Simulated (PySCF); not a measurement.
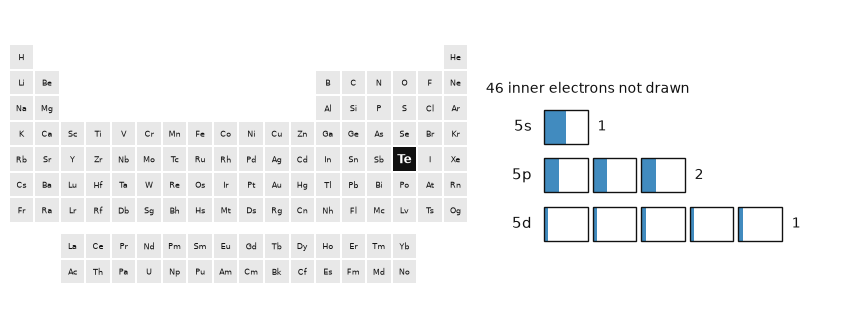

Fig. 1: Left, the place of tellurium in the periodic table; right, the outer shells of the nominal configuration: a box for each of the 2l + 1 orbitals, shaded by the share of the shell that is filled, with the electron count at the right.

## Atomic calculation, with input and output: Te²⁺

System: Te²⁺, configuration 1s2 2s2 2p6 3s2 3p6 3d10 4s2 4p6 4d10 5s1 5p2 5d1, multiplicity 5.
Method: unrestricted CCSD(T), def2-TZVPPD with ECP28, scalar-relativistic core potential (PySCF).

**Input**
```python
from pyscf import gto, scf, dft, mp, cc
mol = gto.M(atom="Te 0 0 0", charge=2, spin=4, symmetry="D2h",
            basis="def2-TZVPPD",
            ecp="def2-TZVPPD")
mf = scf.UHF(mol)
mf.irrep_nelec = {'Ag': (5, 3), 'B1g': (1, 1), 'B2g': (1, 1), 'B3g': (1, 1), 'B1u': (1, 1), 'B2u': (2, 1), 'B3u': (2, 1)}
mf.kernel()
mycc = cc.CCSD(mf, frozen=9).run()
mycc.ccsd_t()
```

The script is an equivalent of what the driver set up; the driver started from orbitals of its own, so the log can be shorter than this script's would be, and it computed the properties (radii, ⟨L²⟩, response) afterwards. It held the occupations shell by shell, which the script's counts by irreducible representation don't always enforce.

Hardware: 1 CPU thread, shared host.

**Output (extracts)**
```
CC2 = 0
CCSD nocc = (np.int64(4), np.int64(0)), nmo = (50, 50)
frozen orbitals [[0, 1, 2, 3, 4, 5, 6, 7, 8], [0, 1, 2, 3, 4, 5, 6, 7, 8]]
max_cycle = 100
direct = 0
conv_tol = 1e-08
conv_tol_normt = 1e-06
diis_space = 8
diis_start_cycle = 0
Init t2, MP2 energy = -0.017077813556097
Init E_corr(UCCSD) = -0.0170778135562714
cycle = 1  E_corr(UCCSD) = -0.0223404852521059  dE = -0.0052626717  norm(t1,t2) = 0.0525867
cycle = 2  E_corr(UCCSD) = -0.0246163406023475  dE = -0.00227585535  norm(t1,t2) = 0.0418475
cycle = 3  E_corr(UCCSD) = -0.0295086126560905  dE = -0.00489227205  norm(t1,t2) = 0.03815
cycle = 4  E_corr(UCCSD) = -0.0358179683606203  dE = -0.0063093557  norm(t1,t2) = 0.0303605
cycle = 5  E_corr(UCCSD) = -0.0376962933550997  dE = -0.00187832499  norm(t1,t2) = 0.0164452
cycle = 6  E_corr(UCCSD) = -0.0391761723781163  dE = -0.00147987902  norm(t1,t2) = 0.0089862
cycle = 7  E_corr(UCCSD) = -0.0383055528986457  dE = 0.000870619479  norm(t1,t2) = 0.00365561
cycle = 8  E_corr(UCCSD) = -0.0389150820589462  dE = -0.00060952916  norm(t1,t2) = 0.00325076
cycle = 9  E_corr(UCCSD) = -0.0389237321495748  dE = -8.65009063e-06  norm(t1,t2) = 0.000244096
cycle = 10  E_corr(UCCSD) = -0.0389137925397755  dE = 9.9396098e-06  norm(t1,t2) = 7.10248e-05
cycle = 11  E_corr(UCCSD) = -0.0389114254069647  dE = 2.36713281e-06  norm(t1,t2) = 1.21159e-05
cycle = 12  E_corr(UCCSD) = -0.0389111194817772  dE = 3.05925188e-07  norm(t1,t2) = 1.9443e-06
cycle = 13  E_corr(UCCSD) = -0.0389111404676937  dE = -2.09859165e-08  norm(t1,t2) = 2.33641e-07
cycle = 14  E_corr(UCCSD) = -0.0389111355102028  dE = 4.95749088e-09  norm(t1,t2) = 5.34831e-08
UCCSD converged
E(UCCSD) = -265.3836763515166  E_corr = -0.0389111355102028
UCCSD(T) correction = -0.00405178310749698
```

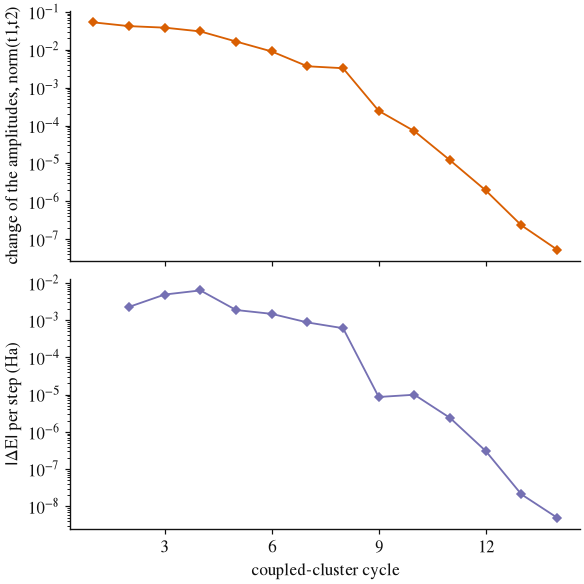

Fig. 2: Convergence: change of the amplitudes, norm(t1,t2) and change of the energy from step to step (the smallest changes aren't drawn) against the coupled-cluster cycle. The residual falls at every step. It goes from 0.053 to 5.3×10⁻⁸ in 14 steps.

**Key numbers**

| quantity | value |
| --- | --- |
| outcome | converged |
| total energy (valence electrons, under a core potential) | −265.387728 hartree |
| CCSD correlation | −0.038911 hartree |
| (T) correction | −0.004052 hartree |
| CCSD energy | −265.383676 hartree |
| T1 diagnostic | 0.065 |
| CPU time | 2.4 s (integrals apart) |

**Notes**

This is not the ground configuration of the species. ⟨L²⟩ departs from that of the intended term, so the determinant mixes terms. Caveats: T1 above 0.03; largest double amplitude above 0.15.
